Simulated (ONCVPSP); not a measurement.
# Cerium: generating and testing an ONCV potential

Task: generate the file, and judge it by its errors in other configurations, its logarithmic derivatives, its ghosts and its cutoff.

The numbers are computed with ONCVPSP 4.0.1.1 (patched build) (PBE, scalar-relativistic, spin-unpolarised reference atom).

## Step 1: The atom and the settings

Typed settings, in words:

- element: cerium (Ce, Z = 58)
- type: optimised norm-conserving Vanderbilt (ONCV)
- frozen core: [Kr] 4d10
- valence charge: 12
- reference configuration: 4f1 5s2 5p6 5d1 6s2
- partial waves: 5s+6s: rc 2.35 bohr, ncon 4, nbas 8, qcut 5.3 1/bohr, 2 projectors; 5p: rc 2.65 bohr, ncon 4, nbas 8, qcut 4.6 1/bohr, 1 projector; 5d: rc 3.05 bohr, ncon 4, nbas 8, qcut 4.3 1/bohr, 2 projectors, debl 0.3 Ha; 4f: rc 1.10 bohr, ncon 3, nbas 8, qcut 16.3 1/bohr, 1 projector
- local potential: polynomial inside 1.00 bohr (lpopt 5, dvloc0 3 Ha)
- core correction: Teter function, fcfact 3.5, rcfact 1.75

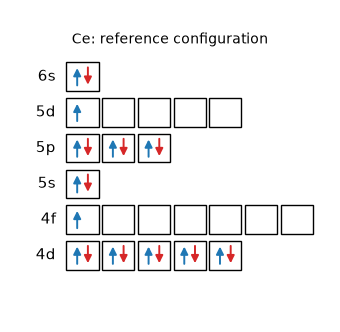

The outer shells as boxes. The arrows follow Hund's rule for the drawing; the calculation itself is spin-unpolarised.

## Step 2: The generation run

Ce.dat reads:

```
# ATOM AND REFERENCE CONFIGURATION
# atsym  z   nc   nv     iexc    psfile
  Ce 58.00    9    5        4      upf
#
#   n    l    f
    1    0    2.00
    2    0    2.00
    2    1    6.00
    3    0    2.00
    3    1    6.00
    3    2   10.00
    4    0    2.00
    4    1    6.00
    4    2   10.00
    4    3    1.00
    5    0    2.00
    5    1    6.00
    5    2    1.00
    6    0    2.00
#
# PSEUDOPOTENTIAL AND OPTIMIZATION
# lmax
    3
#
#   l,   rc,      ep,       ncon, nbas, qcut
    0    2.35    0.00    4    8    5.30
    1    2.65    0.00    4    8    4.60
    2    3.05    0.00    4    8    4.30
    3    1.10    0.00    3    8   16.30
#
# LOCAL POTENTIAL
# lloc, lpopt,  rc(5),   dvloc0
    4    5    1.00    3.00
#
# VANDERBILT-KLEINMAN-BYLANDER PROJECTORs
# l, nproj, debl
    0    2    3.30
    1    1    0.80
    2    2    0.30
    3    1    2.40
#
# MODEL CORE CHARGE
# icmod, fcfact, rcfact
    3    3.50    1.75
#
# LOG DERIVATIVE ANALYSIS
# epsh1, epsh2, depsh
   -3.00    5.00    0.02
#
# OUTPUT GRID
# rlmax, drl
    6.00    0.01
#
# TEST CONFIGURATIONS
# ncnf
    4
# nvcnf
#   n    l    f
    5
    4    3    1.00
    5    0    2.00
    5    1    6.00
    5    2    1.00
    6    0    1.00
#
    5
    4    3    1.00
    5    0    2.00
    5    1    6.00
    5    2    1.00
    6    0    0.00
#
    5
    4    3    1.00
    5    0    2.00
    5    1    6.00
    5    2    0.00
    6    0    0.00
#
    5
    4    3    1.00
    5    0    2.00
    5    1    6.00
    5    2    2.00
    6    0    0.00
#
```

Launch:

```bash
oncvpsp.x < Ce.dat > Ce.out
```

Output in Ce.out (without the consistency checks and plot data):

```text
ONCVPSP  (Optimized Norm-Conservinng Vanderbilt PSeudopotential)
scalar-relativistic version 4.0.1.1, modified

#   n    l    f        energy (Ha)
    1    0    2.00    -1.4799411E+03
    2    0    2.00    -2.3695921E+02
    2    1    6.00    -2.1221216E+02
    3    0    2.00    -5.1025506E+01
    3    1    6.00    -4.3156225E+01
    3    2   10.00    -3.1981862E+01
    4    0    2.00    -1.0324820E+01
    4    1    6.00    -7.7563172E+00
    4    2   10.00    -4.0602388E+00
    4    3    1.00    -1.9776557E-01
    5    0    2.00    -1.4916576E+00
    5    1    6.00    -8.5351103E-01
    5    2    1.00    -1.1241853E-01
    6    0    2.00    -1.3761889E-01

Reference configufation results
  iterations    29
  all-electron total energy (Ha)   -8.86045642D+03

Begin loop to  construct optimized pseudo wave functions
and semi-local pseudopoentials for all angular momenta

Calculating optimized projector #   1

 for l=   0

    Fraction of norm inside rc  0.939528
    Optimizing pswf for qcut=   5.30 a_B^-1,  ecut=  14.07 Ha
    Residual kinetic energy error=  1.91D-06 Ha

    Energy error per electron        Cutoff
         Ha          eV             Ha
         0.01000     0.27211        7.17
         0.00100     0.02721        9.68
         0.00010     0.00272       11.42
         0.00001     0.00027       13.26

Calculating optimized projector #   2

 for l=   0

    Fraction of norm inside rc  0.060287
    Optimizing pswf for qcut=   5.30 a_B^-1,  ecut=  14.07 Ha
    Residual kinetic energy error=  2.06D-06 Ha

    Energy error per electron        Cutoff
         Ha          eV             Ha
         0.01000     0.27211        5.28
         0.00100     0.02721        8.77
         0.00010     0.00272       11.02
         0.00001     0.00027       13.04

Calculating optimized projector #   1

 for l=   1

    Fraction of norm inside rc  0.918109
    Optimizing pswf for qcut=   4.60 a_B^-1,  ecut=  10.56 Ha
    Residual kinetic energy error=  1.93D-06 Ha

    Energy error per electron        Cutoff
         Ha          eV             Ha
         0.01000     0.27211        3.97
         0.00100     0.02721        5.11
         0.00010     0.00272        6.27
         0.00001     0.00027        8.19

   Wellstate for l =  2  n =  6
     eigenvalue =   0.1876
     asymptotic potential =   0.6876
     half-point radius =  8.7493

Calculating optimized projector #   1

 for l=   2

    Fraction of norm inside rc  0.613483
    Optimizing pswf for qcut=   4.29 a_B^-1,  ecut=   9.22 Ha
    Residual kinetic energy error=  2.10D-06 Ha

    Energy error per electron        Cutoff
         Ha          eV             Ha
         0.01000     0.27211        4.41
         0.00100     0.02721        6.08
         0.00010     0.00272        7.33
         0.00001     0.00027        8.71

Calculating optimized projector #   2

 for l=   2

    Fraction of norm inside rc  0.169605
    Optimizing pswf for qcut=   4.29 a_B^-1,  ecut=   9.22 Ha
    Residual kinetic energy error=  1.51D-06 Ha

    Energy error per electron        Cutoff
         Ha          eV             Ha
         0.01000     0.27211        4.06
         0.00100     0.02721        5.82
         0.00010     0.00272        7.20
         0.00001     0.00027        8.49

Calculating optimized projector #   1

 for l=   3

    Fraction of norm inside rc  0.606175
    Optimizing pswf for qcut=  16.31 a_B^-1,  ecut= 132.97 Ha
    Residual kinetic energy error=  1.15D-06 Ha

    Energy error per electron        Cutoff
         Ha          eV             Ha
         0.01000     0.27211       86.28
         0.00100     0.02721      100.89
         0.00010     0.00272      112.66
         0.00001     0.00027      121.73

Construct Vanderbilt / Kleinmman-Bylander projectors

B matrix Hermiticity error, ll=   0
   1   2    9.2652E-05

  Orthonormal projector coefficients  1.2106E+01  9.4554E-01

B matrix Hermiticity error, ll=   2
   1   2    1.3004E-05

  Orthonormal projector coefficients  5.1979E+00  3.6648E-01

Model core correction analysis
  based on d2Exc/dn_idn_j

d2excae - all-electron derivatives

   -1.851062D-02   -1.402508D-02   -1.088367D-02   -4.408601D-03
   -1.585221D-03
   -1.402470D-02   -2.637007D-02   -2.298185D-02   -9.152915D-03
   -1.669539D-03
   -1.088336D-02   -2.298185D-02   -2.296350D-02   -1.271378D-02
   -2.591705D-03
   -4.408390D-03   -9.152708D-03   -1.271365D-02   -1.752935D-02
   -1.344632D-02
   -1.584970D-03   -1.669175D-03   -2.590917D-03   -1.344251D-02
   -2.373447D-02

d2excps - pseudofunction derivatives with no core correction

   -8.362867D-02   -3.217930D-02   -2.201544D-02   -5.618243D-03
   -3.373864D-03
   -3.219126D-02   -3.041121D-02   -2.566104D-02   -9.881955D-03
   -2.119046D-03
   -2.202249D-02   -2.566146D-02   -2.411312D-02   -1.294832D-02
   -2.971694D-03
   -5.618911D-03   -9.881827D-03   -1.294812D-02   -1.769628D-02
   -1.353719D-02
   -3.374897D-03   -2.118755D-03   -2.970928D-03   -1.353341D-02
   -2.378863D-02

rms 2nd derivative error    1.441001E-02

rmatch, rhocmatch    1.1587    4.0509

Teter function model core charge with specified parameters

d2excps - pseudofunction derivatives with core correction

   -4.042481D-02   -1.734634D-02   -1.271375D-02   -4.114024D-03
   -2.035694D-03
   -1.734700D-02   -1.927167D-02   -1.715551D-02   -7.693057D-03
   -1.475591D-03
   -1.271417D-02   -1.715548D-02   -1.720437D-02   -1.068988D-02
   -2.504402D-03
   -4.113989D-03   -7.692894D-03   -1.068983D-02   -1.618818D-02
   -1.316683D-02
   -2.035549D-03   -1.475287D-03   -2.503747D-03   -1.316275D-02
   -2.345345D-02

rms 2nd derivative error    5.198488E-03

Pseudoatom total energy  -39.574967

Diagnostic tests using Vanderbilt-Kleinman-Bylander pseudopotentials
  1 or more projectors used as specified by nproj input data

   l    rcore       rmatch      e in        delta e   norm test  slope test

   0   2.3611069   2.4327953  -1.4916576   0.0000006   1.0001093   1.0001056
   0   2.3611069   2.4327953  -0.1376189   0.0000013   1.0000230   1.0000190

   1   2.6611863   2.7419856  -0.8535110  -0.0000003   0.9999987   0.9999998

   2   3.0537173   3.1464348  -0.1124185  -0.0000000   1.0000307   1.0000333
   2   3.0537173   3.1464348   0.1875815   0.0000002   1.0000891   1.0000891

   3   1.1045162   1.1380517  -0.1977656   0.0000381   1.0000187   0.9999086

 Testing for bound ghosts
   n   l    E NL Schr. Eq   E Basis Diag.   E Cutoff

       0                       -6.717897     47.43  WARNING - GHOST(-)
   1   0       -1.491657       -1.491648     47.43
   2   0       -0.137618       -0.112939     47.43

       1                       -1.618164     31.64  WARNING - GHOST(-)
   2   1       -0.853511       -0.853493     31.64

   3   2       -0.112419       -0.111629     36.92

   4   3       -0.197728       -0.183279    242.35

 Testing for highly-localized positive-energy ghosts
       l    <radius>/rc     E Basis Diag.   E Cutoff

Test configuration 0

   n   l     f        eae           eps        diff
   1   0  2.0000-1479.94110866
   2   0  2.0000 -236.95921040
   2   1  6.0000 -212.21215917
   3   0  2.0000  -51.02550606
   3   1  6.0000  -43.15622483
   3   2 10.0000  -31.98186178
   4   0  2.0000  -10.32482030
   4   1  6.0000   -7.75631720
   4   2 10.0000   -4.06023881
   4   3  1.0000   -0.19776557   -0.19772751    3.81D-05
   5   0  2.0000   -1.49165757   -1.49165697    6.01D-07
   5   1  6.0000   -0.85351103   -0.85351130   -2.77D-07
   5   2  1.0000   -0.11241853   -0.11241854   -1.12D-08
   6   0  2.0000   -0.13761889   -0.13761762    1.27D-06

    Total energies and differences
      AE_ref= -8.86045642D+03  AE_tst= -8.86045642D+03  dif=  0.00D+00
      PS_ref= -3.95749665D+01  PS_tst= -3.95749665D+01  dif= -8.53D-14
      PSP excitation error=  8.53D-14

Test configuration 1

   n   l     f        eae           eps        diff
   1   0  2.0000-1480.16007880
   2   0  2.0000 -237.17727305
   2   1  6.0000 -212.43027002
   3   0  2.0000  -51.24341272
   3   1  6.0000  -43.37413539
   3   2 10.0000  -32.19975493
   4   0  2.0000  -10.54259113
   4   1  6.0000   -7.97405561
   4   2 10.0000   -4.27786647
   4   3  1.0000   -0.41470364   -0.41641067   -1.71D-03
   5   0  2.0000   -1.70862914   -1.70909530   -4.66D-04
   5   1  6.0000   -1.06993806   -1.07005631   -1.18D-04
   5   2  1.0000   -0.31469321   -0.31468563    7.59D-06
   6   0  1.0000   -0.31201117   -0.31226713   -2.56D-04

    Total energies and differences
      AE_ref= -8.86045642D+03  AE_tst= -8.86023334D+03  dif=  2.23D-01
      PS_ref= -3.95749665D+01  PS_tst= -3.93517479D+01  dif=  2.23D-01
      PSP excitation error= -1.34D-04

Test configuration 2

   n   l     f        eae           eps        diff
   1   0  2.0000-1480.41747061
   2   0  2.0000 -237.43339831
   2   1  6.0000 -212.68646148
   3   0  2.0000  -51.49912321
   3   1  6.0000  -43.62985240
   3   2 10.0000  -32.45548012
   4   0  2.0000  -10.79787533
   4   1  6.0000   -8.22927087
   4   2 10.0000   -4.53288251
   4   3  1.0000   -0.66805954   -0.67337232   -5.31D-03
   5   0  2.0000   -1.96141576   -1.96328427   -1.87D-03
   5   1  6.0000   -1.32058656   -1.32157823   -9.92D-04
   5   2  1.0000   -0.54588356   -0.54651251   -6.29D-04

    Total energies and differences
      AE_ref= -8.86045642D+03  AE_tst= -8.85982612D+03  dif=  6.30D-01
      PS_ref= -3.95749665D+01  PS_tst= -3.89437695D+01  dif=  6.31D-01
      PSP excitation error= -8.96D-04

Test configuration 3

   n   l     f        eae           eps        diff
   1   0  2.0000-1480.81149717
   2   0  2.0000 -237.83077466
   2   1  6.0000 -213.08373478
   3   0  2.0000  -51.89343533
   3   1  6.0000  -44.02418306
   3   2 10.0000  -32.85042818
   4   0  2.0000  -11.18922491
   4   1  6.0000   -8.62048481
   4   2 10.0000   -4.92396187
   4   3  1.0000   -1.05268605   -1.05692326   -4.24D-03
   5   0  2.0000   -2.33978250   -2.34310326   -3.32D-03
   5   1  6.0000   -1.68760204   -1.69125109   -3.65D-03

    Total energies and differences
      AE_ref= -8.86045642D+03  AE_tst= -8.85912132D+03  dif=  1.34D+00
      PS_ref= -3.95749665D+01  PS_tst= -3.82368560D+01  dif=  1.34D+00
      PSP excitation error= -3.01D-03

Test configuration 4

   n   l     f        eae           eps        diff
   1   0  2.0000-1480.08436800
   2   0  2.0000 -237.09808496
   2   1  6.0000 -212.35123081
   3   0  2.0000  -51.16548469
   3   1  6.0000  -43.29620299
   3   2 10.0000  -32.12147679
   4   0  2.0000  -10.46524643
   4   1  6.0000   -7.89661251
   4   2 10.0000   -4.20005853
   4   3  1.0000   -0.33882355   -0.34622196   -7.40D-03
   5   0  2.0000   -1.63337136   -1.63560177   -2.23D-03
   5   1  6.0000   -1.00005917   -1.00053471   -4.76D-04
   5   2  2.0000   -0.26491577   -0.26439910    5.17D-04

    Total energies and differences
      AE_ref= -8.86045642D+03  AE_tst= -8.86022718D+03  dif=  2.29D-01
      PS_ref= -3.95749665D+01  PS_tst= -3.93447239D+01  dif=  2.30D-01
      PSP excitation error= -1.01D-03
```

Wall time 6.5 s (1 thread of Neoverse-N1, shared host).

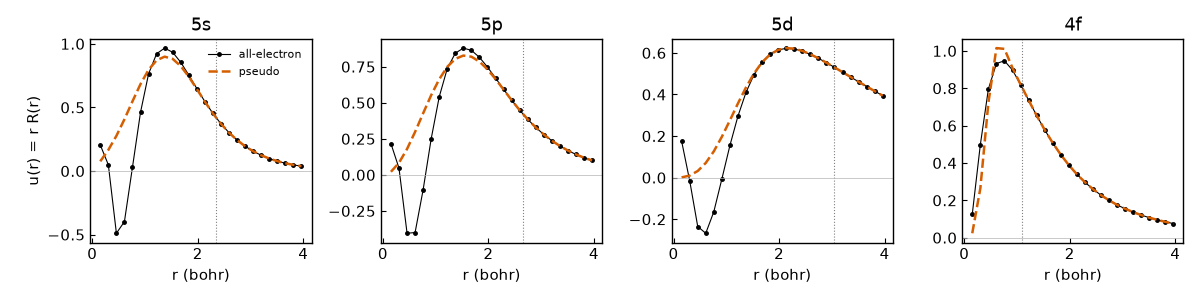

Bound waves of the atom and their pseudo partners (5s, 5p, 5d, 4f), with the matching radii dotted. The curves join 26 sampled radii, too few to resolve the innermost nodes.

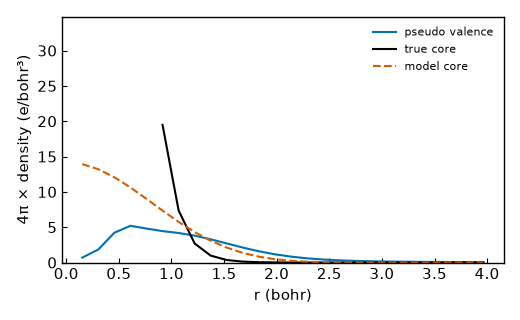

Valence density, true core and model core. The true core is left out near the nucleus, where the program caps it.

## Step 3: Transferability, from the output's test configurations

Energies count from the reference configuration 4f1 5s2 5p6 5d1 6s2; the error is all-electron less pseudo.

| valence configuration | charge | ΔE all-electron (eV) | error AE − PS (meV) |
| --- | --- | --- | --- |
| 4f1 5s2 5p6 5d1 6s1 | +1 | 6.070 | -3.6 |
| 4f1 5s2 5p6 5d1 6s0 | +2 | 17.151 | -24 |
| 4f1 5s2 5p6 5d0 6s0 | +3 | 36.330 | -82 |
| 4f1 5s2 5p6 5d2 6s0 | +1 | 6.238 | -27 |

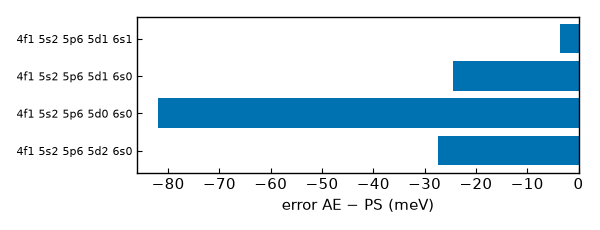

Error of the potential in each test configuration.

## Step 4: Scattering by logarithmic derivatives

Taken from the files of the generation run. The phase is arctan(r·R′/R) of the radial function R, unwrapped, with energies in Ha. A pole is an energy at which the radial function vanishes at the test radius. The pseudo phase is shifted by a multiple of π to meet the all-electron one at the reference energy. Levels narrower than the energy grid can be missing from the poles. The last column is the largest difference on the grid between −0.5 and +0.5 Ha.

```tsv
channel	radius (bohr)	reference (Ha)	poles AE	poles PS	window around the reference with phases within 0.05 rad (Ha)	largest difference near zero (rad)
s	2.39	-0.14	-1.24, 3.46	-1.24, 3.35	below 4.6	0.000
p	2.69	-0.85	-0.63, 2.92	-1.61, -0.63, 2.73	-1.6 to 3.6	0.003
d	3.09	-0.11	0.25, 2.83	0.25, 2.74, 4.39	below 3.3	0.000
f	1.12	-0.20	1.79	1.90	below 3.7	0.002
```

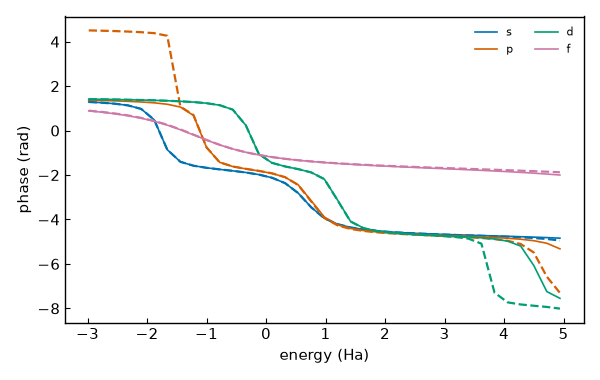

All-electron (solid) and pseudo (dashed) phases against energy.

## Step 5: Plane-wave cutoff and ghosts

Read off the output, the cutoffs (Ha) at which the residual kinetic energy of the hardest occupied pseudo-wave falls to 1 and 0.1 mHa per electron: 101 Ha and 113 Ha.

The program's own ghost test: GHOST(-) flagged for s at -182.8 eV, p at -44.0 eV; no localised positive-energy state flagged.

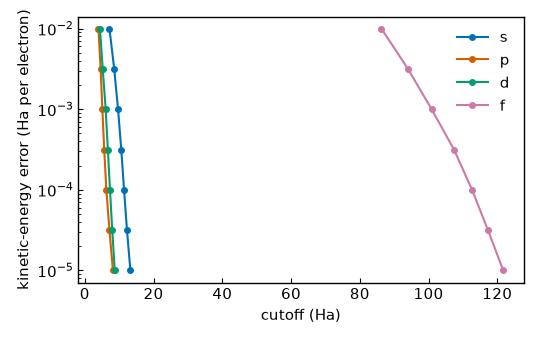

Convergence profile of the first projector's wave in each channel.

## Step 6: Summary of results

```
                                                quantity                             value
  cutoffs for 1 and 0.1 mHa per electron, occupied waves                 101 Ha and 113 Ha
                                            bound ghosts   s at -182.80 eV, p at -44.03 eV
                                          GHOST(+) flags                none at low energy
                            largest test error (AE − PS)  -82 meV, for 4f1 5s2 5p6 5d0 6s0
largest phase difference near zero energy, channels read                         0.003 rad
 rms error of d²Exc/dn², without and with the model core                14.41 and 5.20 mHa
```

In words: A bound ghost (s, p) makes it unfit for use: electrons can fall into a state that the atom doesn't have. The worst unpolarised test, 4f1 5s2 5p6 5d0 6s0, is off by 82 meV on 36.3 eV; by total energies transferability rates as fair. By its cutoff, 101 Ha for the looser tolerance, it is very hard. At the looser tolerance the 4f wave is the slowest; 5s needs 10 Ha. Near zero energy the phases of the channels with partial waves agree within 0.003 rad. The pseudo curves have a pole with no partner nearby in the atom's: p at -1.61 Ha. All of this concerns the isolated atom, not yet a solid.
